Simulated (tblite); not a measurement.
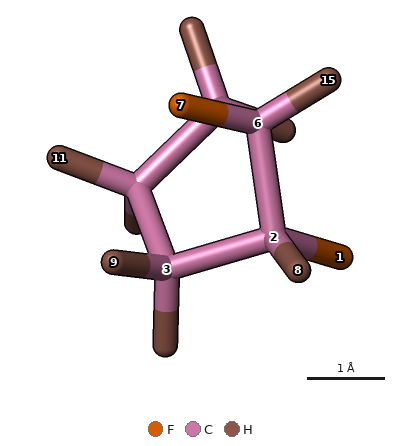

Figure 1. The structure as given in the input (stick view, seen at a tilt; atoms are numbered from 1 in the order of the input). Bond lengths as drawn: C–C 1.50 to 1.53 Å, C–F 1.37 to 1.40 Å and C–H 1.08 to 1.13 Å.

# Run report: C₅H₈F₂, geometry relaxation

C₅H₈F₂, computed with GFN2-xTB geometry optimisation, gas phase (tblite 0.8.0).

Output
```
step      E/eV     max force
  0    -659.78716    2.353
  1    -659.94970    0.966
  2    -660.02050    0.740
  3    -660.09858    0.538
  4    -660.13224    0.388
  5    -660.15453    0.395
  6    -660.16982    0.385
  7    -660.18055    0.295
  8    -660.18979    0.217
  9    -660.20267    0.342
 10    -660.22015    0.407
 11    -660.24049    0.395
 12    -660.25883    0.336
 13    -660.27222    0.263
 14    -660.28308    0.265
 15    -660.29337    0.238
 16    -660.30025    0.200
 17    -660.30450    0.177
 18    -660.30863    0.181
 19    -660.31260    0.162
 20    -660.31588    0.152
 21    -660.31834    0.119
 22    -660.32016    0.099
 23    -660.32143    0.081
 24    -660.32218    0.057
 25    -660.32264    0.050
 26    -660.32302    0.039
 27    -660.32333    0.043
 28    -660.32350    0.025
 29    -660.32359    0.020
 30    -660.32367    0.022
 31    -660.32375    0.026
 32    -660.32382    0.020
 33    -660.32387    0.016
 34    -660.32390    0.014
 35    -660.32394    0.018
 36    -660.32397    0.017
 37    -660.32400    0.013
 38    -660.32403    0.014
 39    -660.32406    0.014
 40    -660.32409    0.017
 41    -660.32412    0.013
 42    -660.32416    0.016
 43    -660.32422    0.021
 44    -660.32429    0.026
 45    -660.32442    0.036
 46    -660.32465    0.044
 47    -660.32507    0.067
 48    -660.32582    0.097
 49    -660.32699    0.147
 50    -660.32918    0.166
 51    -660.33232    0.159
 52    -660.33096    0.391
 53    -660.33989    0.294
 54    -660.34588    0.215
 55    -660.34425    0.504
 56    -660.35537    0.177
 57    -660.35824    0.143
 58    -660.36177    0.211
 59    -660.36471    0.149
 60    -660.36735    0.103
 61    -660.36927    0.156
 62    -660.37131    0.109
 63    -660.37288    0.126
 64    -660.37490    0.138
 65    -660.37700    0.123
 66    -660.37885    0.088
 67    -660.38093    0.150
 68    -660.38225    0.097
 69    -660.38334    0.118
 70    -660.38430    0.094
 71    -660.38515    0.072
 72    -660.38605    0.060
 73    -660.38663    0.042
 74    -660.38688    0.039
 75    -660.38710    0.043
 76    -660.38732    0.038
 77    -660.38746    0.023
 78    -660.38751    0.015
 79    -660.38754    0.010
 80    -660.38756    0.009
```

Trajectory as extended XYZ (Å, eV, eV/Å), 7 of the 81 frames kept, from step=0 to step=80
```
15
Properties=species:S:1:pos:R:3:forces:R:3 step=0 energy=-659.78716
F    -0.4301    0.2648    1.9265   -1.1370   0.3740  -0.1310
C    -1.0026    0.3944    0.6602    0.2680  -0.7200  -0.2600
C    -0.8215   -0.9356   -0.0688   -0.8940  -0.5830  -0.5070
C     0.6590   -0.9744   -0.4028    1.0430  -2.0890   0.2940
C     1.1876    0.3797   -0.0366    0.7570   1.0390  -0.1070
C    -0.0676    1.2419   -0.1828    0.7070   0.2820   0.8150
F    -0.5314    1.2004   -1.4743    0.1340   0.8010   0.0700
H    -2.0229    0.7601    0.6802   -0.1610   0.0060   0.5350
H    -1.3718   -0.9062   -1.0428   -0.0350  -0.1640   1.0520
H    -1.1068   -1.8024    0.5457   -0.2090   0.3920  -0.3110
H     0.8159   -1.2493   -1.4653    0.0530   0.2270   0.6250
H     1.1531   -1.7529    0.2514   -0.2730   0.5900  -0.8700
H     1.4441    0.3961    1.0487    0.3130   0.1760  -0.9970
H     2.0212    0.7255   -0.6748   -0.3340  -0.1660   0.4420
H     0.0694    2.2659    0.2138   -0.2330  -0.1660  -0.6490
15
Properties=species:S:1:pos:R:3:forces:R:3 step=13 energy=-660.27222
F    -0.7365    0.3509    1.9469   -0.1630  -0.0080   0.0740
C    -1.0567    0.3691    0.6058    0.1050   0.0350   0.0500
C    -0.8123   -0.9935   -0.0326   -0.1120   0.0050  -0.0210
C     0.6874   -1.0277   -0.3727    0.0640  -0.1530  -0.0240
C     1.2229    0.3800   -0.0806    0.0520   0.0320  -0.0360
C    -0.0216    1.2594   -0.0918    0.0080  -0.0180  -0.0880
F    -0.4362    1.4551   -1.3904   -0.0650   0.1670  -0.0790
H    -2.0985    0.7034    0.5235    0.1680   0.0900   0.0270
H    -1.4170   -1.0258   -0.9350    0.0010  -0.0710  -0.1520
H    -1.1438   -1.8017    0.6143    0.1320  -0.0040   0.1200
H     0.8372   -1.2697   -1.4215   -0.1020   0.0400  -0.1500
H     1.2259   -1.7839    0.1877   -0.0010  -0.0490   0.2580
H     1.6844    0.4560    0.9038   -0.0360  -0.0960   0.0050
H     1.9483    0.6833   -0.8306    0.0050   0.1520  -0.0220
H     0.1121    2.2531    0.3513   -0.0550  -0.1230   0.0390
15
Properties=species:S:1:pos:R:3:forces:R:3 step=27 energy=-660.32333
F    -0.9462    0.3799    1.9297    0.0110  -0.0110   0.0010
C    -1.0807    0.3721    0.5573   -0.0060  -0.0010  -0.0180
C    -0.8023   -1.0187   -0.0098    0.0320   0.0110   0.0090
C     0.6939   -1.0488   -0.3793   -0.0020   0.0380  -0.0050
C     1.2323    0.3732   -0.1423   -0.0160  -0.0210  -0.0070
C     0.0035    1.2687   -0.0454   -0.0370  -0.0200  -0.0070
F    -0.4106    1.6633   -1.3005    0.0130   0.0230  -0.0090
H    -2.0884    0.7428    0.3440    0.0000  -0.0110   0.0050
H    -1.4197   -1.1682   -0.8939   -0.0110  -0.0030   0.0070
H    -1.0594   -1.7780    0.7256   -0.0120  -0.0040   0.0200
H     0.8139   -1.3351   -1.4229    0.0080   0.0130  -0.0050
H     1.2379   -1.7681    0.2295   -0.0060  -0.0070   0.0070
H     1.7783    0.4305    0.7980   -0.0110  -0.0020   0.0200
H     1.8836    0.7102   -0.9455    0.0250  -0.0030  -0.0180
H     0.1594    2.1842    0.5335    0.0120  -0.0040   0.0000
15
Properties=species:S:1:pos:R:3:forces:R:3 step=40 energy=-660.32409
F    -0.9339    0.3814    1.9250   -0.0070  -0.0030   0.0000
C    -1.0808    0.3720    0.5530    0.0020   0.0020  -0.0010
C    -0.8015   -1.0199   -0.0091   -0.0080  -0.0040   0.0040
C     0.6930   -1.0474   -0.3824   -0.0040  -0.0100  -0.0010
C     1.2299    0.3729   -0.1411    0.0090   0.0000  -0.0010
C     0.0007    1.2699   -0.0515    0.0170   0.0020   0.0010
F    -0.4062    1.6734   -1.3055   -0.0020  -0.0100  -0.0020
H    -2.0916    0.7379    0.3489   -0.0050   0.0020  -0.0060
H    -1.4229   -1.1773   -0.8894   -0.0030   0.0040   0.0080
H    -1.0565   -1.7744    0.7329    0.0040   0.0000   0.0050
H     0.8125   -1.3289   -1.4275    0.0000   0.0090  -0.0020
H     1.2362   -1.7703    0.2237    0.0040   0.0050  -0.0080
H     1.7643    0.4299    0.8065   -0.0060  -0.0050   0.0040
H     1.8926    0.7067   -0.9372    0.0000   0.0060   0.0000
H     0.1598    2.1822    0.5318   -0.0030   0.0020   0.0000
15
Properties=species:S:1:pos:R:3:forces:R:3 step=53 energy=-660.33989
F    -1.1069    0.5164    1.8697   -0.0830  -0.0840  -0.0320
C    -1.1070    0.3806    0.4957    0.0840   0.1900  -0.1370
C    -0.7619   -1.0582    0.0865    0.0190   0.2440   0.1060
C     0.6684   -1.0163   -0.4902   -0.2310   0.1380   0.0990
C     1.2316    0.3499   -0.0828    0.0540  -0.2880  -0.0240
C     0.0221    1.2621   -0.0517    0.0710  -0.0430  -0.0240
F    -0.2833    1.6796   -1.3277   -0.1160   0.0300  -0.0170
H    -2.0822    0.7336    0.1441   -0.0230  -0.0870   0.0590
H    -1.4775   -1.4125   -0.6468   -0.0510  -0.1010  -0.0810
H    -0.8392   -1.6799    0.9761    0.0900  -0.0910  -0.0050
H     0.6321   -1.0916   -1.5751   -0.0060  -0.0020  -0.0360
H     1.2802   -1.8204   -0.1038    0.0960  -0.1830   0.0150
H     1.6676    0.3007    0.9099    0.0120   0.0210   0.1660
H     1.9829    0.7054   -0.7760    0.1270   0.0990  -0.1400
H     0.1687    2.1587    0.5503   -0.0430   0.1560   0.0510
15
Properties=species:S:1:pos:R:3:forces:R:3 step=67 energy=-660.38093
F    -1.4279    0.6109    1.7411   -0.0040  -0.0010  -0.1500
C    -1.1342    0.3873    0.4080   -0.0690   0.0230   0.0530
C    -0.7050   -1.0729    0.1968   -0.0100   0.0420   0.0100
C     0.6175   -0.9937   -0.5685    0.0240  -0.0030  -0.0400
C     1.2475    0.3056   -0.0712   -0.0020   0.0310  -0.0020
C     0.0641    1.2627   -0.0018   -0.0570   0.0030  -0.0110
F    -0.1782    1.8044   -1.2495   -0.0080  -0.0290   0.0370
H    -2.0285    0.6765   -0.1593    0.0660  -0.0500   0.0740
H    -1.4604   -1.6479   -0.3355    0.0120   0.0130   0.0220
H    -0.5508   -1.5252    1.1784   -0.0180   0.0250  -0.0250
H     0.4270   -0.9133   -1.6395   -0.0150  -0.0090   0.0010
H     1.2538   -1.8594   -0.3943   -0.0220   0.0020   0.0160
H     1.6539    0.1795    0.9308    0.0370  -0.0130   0.0290
H     2.0236    0.6802   -0.7337    0.0310   0.0270  -0.0100
H     0.1933    2.1133    0.6764    0.0330  -0.0620  -0.0040
15
Properties=species:S:1:pos:R:3:forces:R:3 step=80 energy=-660.38756
F    -1.6029    0.6431    1.6375    0.0000  -0.0030  -0.0030
C    -1.1503    0.3811    0.3628   -0.0050  -0.0020   0.0020
C    -0.6828   -1.0733    0.2408   -0.0010   0.0030   0.0030
C     0.6019   -0.9972   -0.5832   -0.0020   0.0010   0.0000
C     1.2519    0.2993   -0.1014   -0.0020  -0.0010   0.0000
C     0.0742    1.2595    0.0451   -0.0050  -0.0010  -0.0010
F    -0.1429    1.9236   -1.1455    0.0030   0.0000   0.0040
H    -1.9763    0.6288   -0.3124    0.0080   0.0040   0.0020
H    -1.4390   -1.7124   -0.2097    0.0000   0.0000  -0.0040
H    -0.4686   -1.4433    1.2444    0.0010  -0.0020   0.0080
H     0.3603   -0.9153   -1.6435    0.0040  -0.0020  -0.0060
H     1.2407   -1.8654   -0.4358   -0.0010  -0.0010  -0.0030
H     1.7198    0.1524    0.8717    0.0020   0.0070   0.0020
H     1.9904    0.6927   -0.7972   -0.0030  -0.0030   0.0000
H     0.2192    2.0343    0.8043    0.0020   0.0000  -0.0040
```

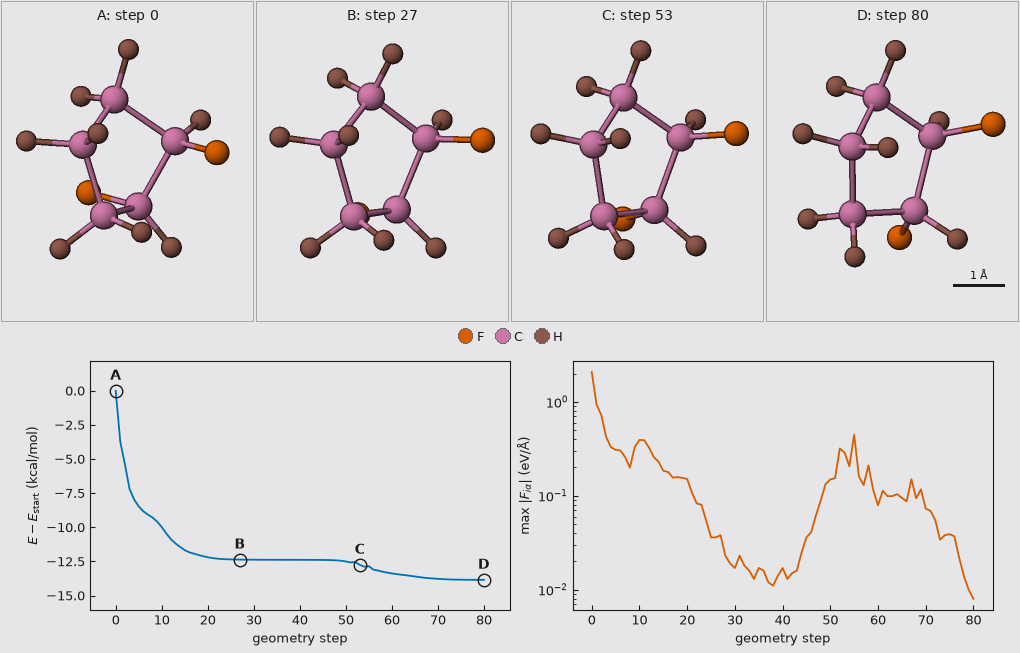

Figure 2. Frames of the relaxation (ball-and-stick view, seen at a tilt) above the curves, on which the letters mark them (steps are counted from 0).

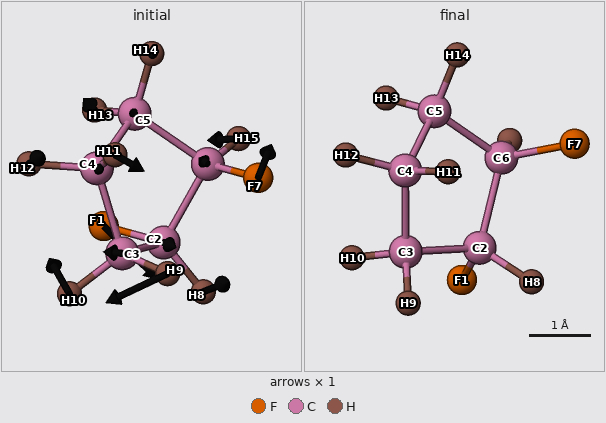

Figure 3. Before (left) and after (right) the relaxation, at one scale (ball-and-stick view, seen at a tilt). The black arrows give the displacements, at true length. The energy falls by 13.8 kcal/mol in 80 geometry steps. Largest force component: 2.1 eV/Å at the start, 0.008 eV/Å at the end. The largest move after the best rigid fit is that of F1, 1.28 Å. By element the largest moves are F 1.28 Å, H 1.17 Å, C 0.37 Å. Among the contacts that change: C4–H12 1.131 → 1.088 Å, C3–H9 1.119 → 1.088 Å, C4–C5 1.499 → 1.528 Å, C2–C6 1.518 → 1.540 Å. Among the angles that change: C2–C6–C5 97.9° → 105.9°, C3–C2–C6 98.5° → 106.4°, F1–C2–H8 113.6° → 106.2°. (Atoms are counted from 1 in the order of the input.)

The run was set up as follows.

Input file
```
{"job": {"kind": "relax", "xc": "GFN2-xTB", "basis": "xTB"}, "charge": 0, "multiplicity": 1}
F     -0.430100     0.264800     1.926500
C     -1.002600     0.394400     0.660200
C     -0.821500    -0.935600    -0.068800
C      0.659000    -0.974400    -0.402800
C      1.187600     0.379700    -0.036600
C     -0.067600     1.241900    -0.182800
F     -0.531400     1.200400    -1.474300
H     -2.022900     0.760100     0.680200
H     -1.371800    -0.906200    -1.042800
H     -1.106800    -1.802400     0.545700
H      0.815900    -1.249300    -1.465300
H      1.153100    -1.752900     0.251400
H      1.444100     0.396100     1.048700
H      2.021200     0.725500    -0.674800
H      0.069400     2.265900     0.213800
```

The first line tells a small driver script what to run in tblite; the rest is the geometry in Å.

Launch command:
```bash
OMP_NUM_THREADS=1 python <driver script> task.json out
```

Results in brief

| quantity | value |
| --- | --- |
| outcome | converged |
| total energy | −660.3876 eV |
| hardware | 1 CPU thread, shared host |
| wall time | 0.64 s |
| peak memory | 0.18 GiB |

Hardware: one thread of Arm Neoverse N1. The machine was shared with other jobs.
